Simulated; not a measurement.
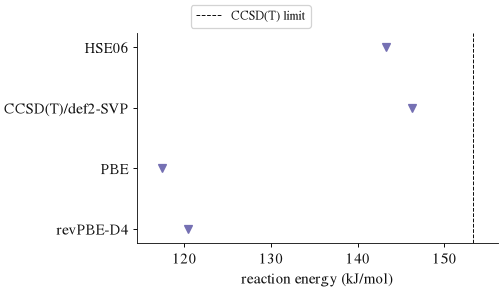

Electronic reaction energy of CH₅F₂GeN ([CH3][Ge]([NH2])([F])[F]) → GeF₂ ([F][Ge][F]) [singlet] + CH₅N (CN) (SMILES in brackets) at several levels (functionals in def2-TZVPP unless a basis is named), isolated molecules at PBE0-D4 triple-zeta geometries, minima by their frequencies, no zero-point or thermal terms. The line is frozen-core CCSD(T) at the basis limit (MP2 extrapolated from triple and quadruple zeta, plus CCSD(T) less MP2 in a smaller set). No dispersion term is added to HSE06 and PBE. The distance of CCSD(T)/def2-SVP to the limit includes basis error. The limit lies 13.9 kJ/mol from CCSD(T)/def2-TZVPP, so the line itself is uncertain by a part of that.

Question: Which level comes closest to the line (CCSD(T) limit), and which misses most?

Answer: Closest CCSD(T)/def2-SVP (146.2 kJ/mol), against 153.3 kJ/mol; farthest PBE (117.4 kJ/mol).

Question: What range do the values span, the line included?

Answer: From 117.4 kJ/mol (PBE) to 153.3 kJ/mol (CCSD(T) limit).

Note: no scalar relativity up to krypton; outer-core shells are correlated without core-valence functions, which makes the correlated values less sure.
